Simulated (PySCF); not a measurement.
## Electronic structure of C₂H₈F₂N₂Si (SMILES N[SiH2]NCC(F)F) in real space

```xyz
15

N     2.7004    0.5802   -0.0769
Si    1.3219   -0.3997   -0.4084
N     0.1422    0.2845    0.6556
C    -1.1780   -0.2483    0.7742
C    -2.1012    0.1527   -0.3802
F    -1.7860   -0.5178   -1.5144
F    -3.3891   -0.1688   -0.0997
H     3.5202    0.4201   -0.6373
H     2.9719    0.7027    0.8856
H     1.3682   -1.8138   -0.0159
H     1.1003   -0.2534   -1.8472
H     0.1613    1.2879    0.7611
H    -1.6556    0.0909    1.7011
H    -1.1176   -1.3384    0.7890
H    -2.0634    1.2291   -0.6088
```

Geometry: GFN2-xTB, NEB image 0 of 0 to 8.

Computed with PBE0/pcSseg-1, SCF density, gas phase, non-relativistic in PySCF.

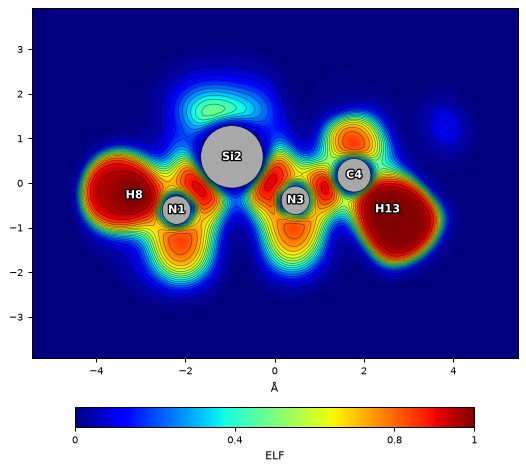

Figure 1. ELF on the plane of atoms Si2, N1 and H8. Grey discs cover the atomic cores.

### Describe what can be read from this map.

The section cuts through N, Si, C and H sites.
C–N (1.43 Å): the ELF peaks at about 0.95 between the atoms, as expected for localised, covalent bonding.
Si–N (1.72 Å): the ELF peaks at about 0.90 between the atoms; a shared but strongly polarised pair.
N–H (1.01 Å): the ELF climbs to about 1 towards the hydrogen, as it does in any bond to H (a covalent bond by its length).
C–H (1.10 Å): the ELF climbs to about 1 towards the hydrogen (a covalent bond by its length).

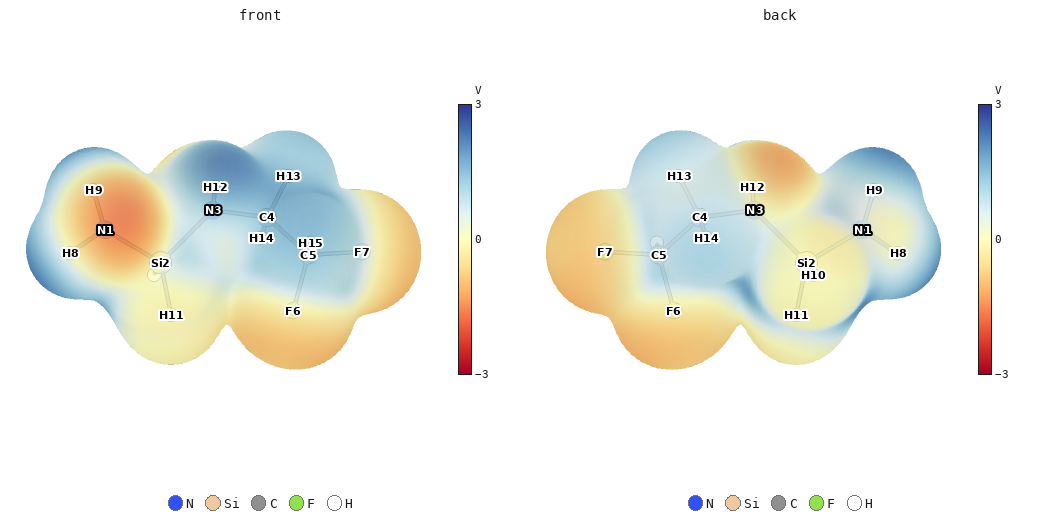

Figure 2. The molecular electrostatic potential painted on the density surface at 0.004 e/bohr³, seen from the front and from behind; red is negative and blue positive.

### Which sites attract a positive test charge, and which a negative one?

A positive charge is drawn to the negative regions and a negative charge to the positive ones. The most negative region (about −1.5 V, or −35 kcal/mol for a unit charge) lies over N1, the most positive (about +2.2 V, or +51 kcal/mol for a unit charge) over H8 and H12. N1 is a likely acceptor of a hydrogen bond.

### What dipole moment does the calculation give?

Its dipole moment is 2.71 D.

Run time: the PBE0/pcSseg-1 NMR shielding run behind this (15 atoms in its input) needed 21 s of wall time on one thread of Arm Neoverse V2, with a peak memory of 0.75 GiB. The host was shared with other jobs.
